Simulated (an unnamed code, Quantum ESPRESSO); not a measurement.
# Ballistic conductance of 12 planar junctions in two codes

Do pwcond's layer matching and a second code's give the same conductance at the Fermi level?

How it was computed: Quantum ESPRESSO 7.5 (pw.x, pwcond.x; lead and junction from one periodic cell, ewind 4 Ry, epsproj 1e-5, nz1 7) and the unnamed code (PAW) on the same atoms and the same mesh across the current. Geometries are as built. G counts both spins, in G₀ = 2e²/h = 77.48 µS.

Results:

```
                                     junction           level of pw.x  lead channels per spin  pwcond (G₀)  unnamed (G₀)  ratio  area over G (fΩ m²)
1 layer of Nb in Na(110), on the host's sites     LDA, GBRV ultrasoft                    0.90        0.216        0.217   0.99                 7.46
 1 layer of Pt in K(100), on the host's sites     PBE, GBRV ultrasoft                    1.23        0.201        0.269   0.75             in doubt
vacuum gap of 6.0 Å between two Ca(100) faces     PBE, GBRV ultrasoft                    1.10        0.172        0.167   1.03                 11.4
vacuum gap of 4.5 Å between two Al(111) faces     PBE, GBRV ultrasoft                    1.34        0.168        0.164   1.02                 5.44
1 layer of Li in Pt(111), on the host's sites     PBE, GBRV ultrasoft                    2.14        0.164        0.164   1.00                 5.36
vacuum gap of 4.0 Å between two Al(100) faces     PBE, GBRV ultrasoft                    1.56        0.163        0.179   0.91                 6.47
 vacuum gap of 7.0 Å between two K(110) faces     PBE, GBRV ultrasoft                    0.90        0.163        0.162   1.01                 15.6
    1 layer of LiF(001) between Al(100) leads  PBEsol, GBRV ultrasoft                    1.70        0.158        0.134   1.18                 6.65
 vacuum gap of 3.5 Å between two W(110) faces            PBE, JTH PAW                    0.80        0.156        0.158   0.99                  5.9
  1 layer of NaF(001) between Nb(100) leads ‡     PBE, GBRV ultrasoft                    2.73        0.138        0.123   1.12                 10.3
vacuum gap of 6.0 Å between two Na(110) faces     LDA, GBRV ultrasoft                    0.91        0.124        0.126   0.99                   13
    1 layer of LiF(001) between Ag(100) leads  PBEsol, GBRV ultrasoft                    0.92       0.0947       0.0945   1.00                 11.7
```

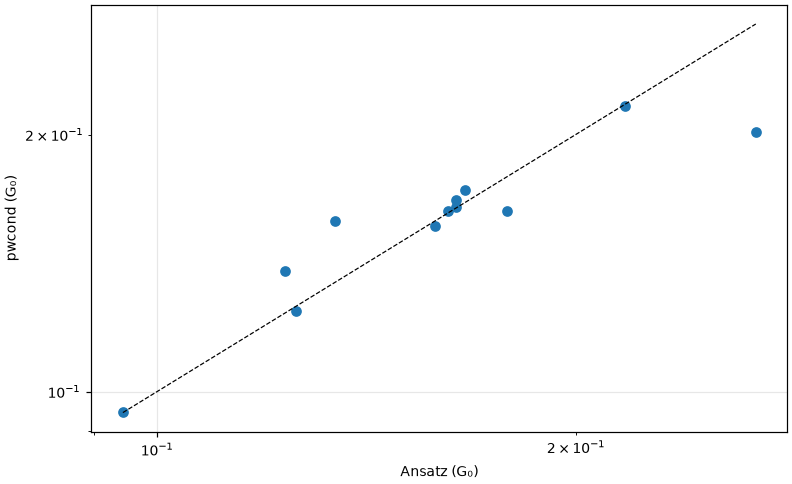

Conductance by pwcond against that by the unnamed code.

What this shows: The conductance spans 0.0947 to 0.216 G₀. The codes agree within 5 % on 8 and within 15 % on 10 of 12 junctions; the widest gap is a ratio of 0.75 (1 layer of Pt in K(100), on the host's sites), where at least one of the two values is off. By hand, for the first row: A/G = 12.473e−20 m² / (0.216 × 7.748e−5 S) = 7.46 fΩ m².

**Limits.** ‡ marks rows that fail one of these tests: mean channel counts within 15 %, counts alike on 88 % of the mesh's weight, T within a factor of two, a step under 100 meV across the lead's period. They stay in the counts above, and unmarked rows can lie close to these limits. Rows without a moment ran or ended unpolarised, and spin-orbit coupling is left out. Leads are short, and the mesh across the current differs between rows and was not tested: the channel count of one lead shows how much it matters. For early runs T was read anew from pwcond's own table, since our parser had counted it twice. Vacuum gaps count between atomic planes. Rows were grouped by the size of G.

Wall times in the study that this comes from, which may hold more runs than are used here:

| program | run | level | formula | atoms | k-mesh | cutoff | hardware | runs | wall time |
| --- | --- | --- | --- | --- | --- | --- | --- | --- | --- |
| unnamed code | SCF and transmission | LDA | Na13Nb | 14 | 7×8×1 | 420 eV | 4 threads of Arm Neoverse V2, shared host | 1 | 65 s |
| unnamed code | SCF and transmission | PBE | K13Pt | 14 | 5×5×1 | 420 eV | 4 threads of Arm Neoverse N1, shared host | 1 | 9.8 min |
| unnamed code | SCF and transmission | PBE | Ca; Al | 12 | 6×6×1 to 8×8×1 | 420 eV | 2 threads of Arm Neoverse N1, shared host | 2 | 30 s to 2.8 min each |
| unnamed code | SCF and transmission | PBE | Al | 18 | 10×10×1 | 420 eV | 2 threads of AMD EPYC 9R45 (Zen 5), shared host | 1 | 5.5 s |
| unnamed code | SCF and transmission | PBE | LiPt20 | 21 | 10×10×1 | 420 eV | 8 threads of Arm Neoverse N1, shared host | 1 | 25 s |
| unnamed code | SCF and transmission | PBE | K; W | 12 to 16 | 6×7×1 to 9×10×1 | 420 eV | 4 threads of Arm Neoverse V2, shared host | 2 | 39 s to 4.4 min each |
| unnamed code | SCF and transmission | PBEsol | LiAl13F | 15 | 8×8×1 | 420 eV | 2 threads of Arm Neoverse N1, shared host | 1 | 24 s |
| unnamed code | SCF and transmission | PBE | NaNb21F | 23 | 7×7×1 | 420 eV | 4 threads of Arm Neoverse V1, shared host | 1 | 37 s |
| unnamed code | SCF and transmission | LDA | Na | 12 | 7×8×1 | 420 eV | 2 threads of Arm Neoverse N1, shared host | 1 | 4.2 min |
| unnamed code | SCF and transmission | PBEsol | LiAg17F | 19 | 8×8×1 | 420 eV | 4 threads of Arm Neoverse V1, shared host | 1 | 34 s |

Each time is that of one step. Some steps read the files of earlier runs, which need not all be listed here.

[Logs are printed without paths, hosts, clocks, repeated set-up lines and the standing remarks that a program may print on its own settings, such as how far it seeks lower states.]
